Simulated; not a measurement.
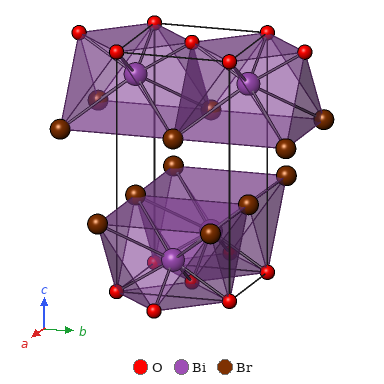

System: BiBrO, space group P4/nmm (No. 129) (cell built by us, not taken from a database). The picture shows the cell.

Input of the run:
```
crystal:
  lattice:
    - [3.9193367554, 0.0, 0.0]
    - [0.0, 3.9193367554, 0.0]
    - [0.0, 0.0, 8.1587206822]
  atoms:
    - { symbol: O, position: [0.5, 0.5, 0.0] }
    - { symbol: O, position: [0.0, 0.0, 0.0] }
    - { symbol: Bi, position: [0.5, 0.0, 0.8474641528] }
    - { symbol: Bi, position: [0.0, 0.5, 0.1525358472] }
    - { symbol: Br, position: [0.5, 0.0, 0.3424335046] }
    - { symbol: Br, position: [0.0, 0.5, 0.6575664954] }
kpoints:
  mp_grid: { grid: [6, 6, 4] }
hamiltonian:
  xc: r2scan
scf:
  occupations: { method: fixed }
dielectric: {}
```

Command:
```bash
dft run input.yaml --threads 4 --pin off --max-ram 7372MiB --backend cpu --events-out ev --progress --plain --runs-dir out
```

Computed with an electronic-structure code: Born effective charges by linear response at the zone centre, in units of the proton charge, Cartesian axes of the given cell; DFT, r2SCAN, plane waves, PAW. Level: r2SCAN, no spin polarisation.

periodic directions 3; potentials PAW; wave cutoff 500 eV; k mesh 6×6×4.

Predict the mean Born effective charge of each atom. The cases: O 1; O 2; Bi 1; Bi 2; Br 1; Br 2.

Bi 1 and Bi 2 share the largest size, 4.90 e, and the charges add up to 0.00 e. Bi 1 and Bi 2 are equally anisotropic; for Bi 1: its diagonal components run from 3.33 to 5.68 e.

```json
{"atom": "O 1", "mean Born effective charge (e)": "-3.090", "Born charge xx (e)": "-3.547", "Born charge zz (e)": "-2.176"}
{"atom": "O 2", "mean Born effective charge (e)": "-3.090", "Born charge xx (e)": "-3.547", "Born charge zz (e)": "-2.176"}
{"atom": "Bi 1", "mean Born effective charge (e)": "4.897", "Born charge xx (e)": "5.678", "Born charge zz (e)": "3.335"}
{"atom": "Bi 2", "mean Born effective charge (e)": "4.897", "Born charge xx (e)": "5.678", "Born charge zz (e)": "3.335"}
{"atom": "Br 1", "mean Born effective charge (e)": "-1.807", "Born charge xx (e)": "-2.131", "Born charge zz (e)": "-1.159"}
{"atom": "Br 2", "mean Born effective charge (e)": "-1.807", "Born charge xx (e)": "-2.131", "Born charge zz (e)": "-1.159"}
```

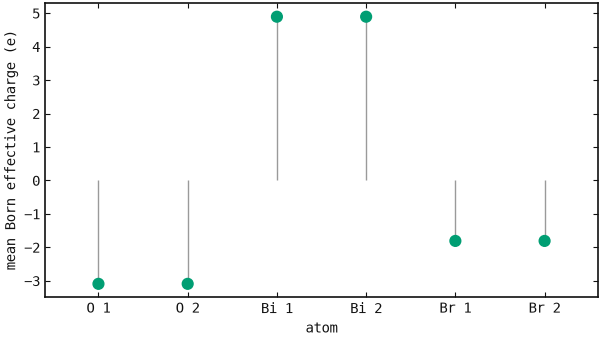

Timing: the run behind this (6 atoms in its input) took 94 s (wall time) on 4 threads of Arm Neoverse V2, with a peak memory of 2.2 GiB. The host was shared, so the time is rough. The program was a development build.
